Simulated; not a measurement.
# Where the states of liquid 68TiO₂-32SiO₂ (mol %) at 3000 K lie

Liquid 68TiO₂-32SiO₂ (mol %) at 3000 K. The cell, 93 atoms, is a snapshot of molecular dynamics with a classical force field. Calculated with the PBE functional (a plane-wave cutoff of 420 eV and the Γ point alone). The curves show what each element contributes.

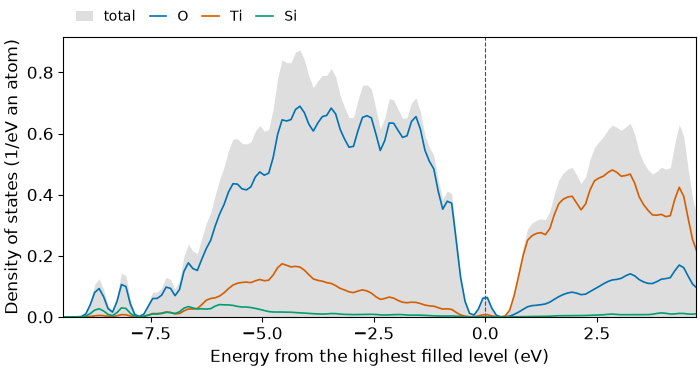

Filled and empty levels are 0.7 eV apart. Only the Γ point was run; other k-points may narrow this a little. The uppermost 1.5 eV of filled states are almost all O p. In the first eV above the gap, Ti d has the largest share (about 85 %). Gaps from PBE are as a rule too small. This cell is one sample of the disorder; single levels at the edges of the gap, and with them its width, differ from sample to sample.

The run (SCF and DOS, PBE, Ti21Si10O62, 93 atoms, k-mesh 1×1×1, cutoff 420 eV) took 28 s on 4 threads of Arm Neoverse V2, shared host.
